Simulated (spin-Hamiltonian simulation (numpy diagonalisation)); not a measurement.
# Two EPR spectra of a phosphorus-centred radical

Both are simulated powder spectra of a phosphorus-centred radical at 9.4 GHz, from spin Hamiltonians that differ in one respect. g along x went from 2.0050 to 2.0080. The spectrum alone wouldn't tell which axis was changed, because in spectrum 1 y has the same parameters as x.

For spectrum 1: spin S = 1/2; g = 2.0050; A⊥(³¹P) = 1980 MHz and A∥(³¹P) = 2627 MHz; one neighbouring N atom with an isotropic coupling of 22.6 MHz and a dipolar one of 2.20 MHz to ¹⁴N.

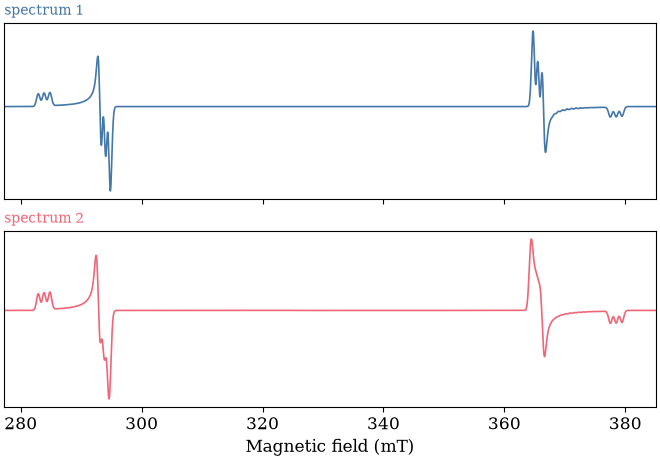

For crystallites with that axis along the field, this moves the resonance from 335.0 to 334.5 mT (hyperfine splitting left out). Signals of the other axes stay where they were.
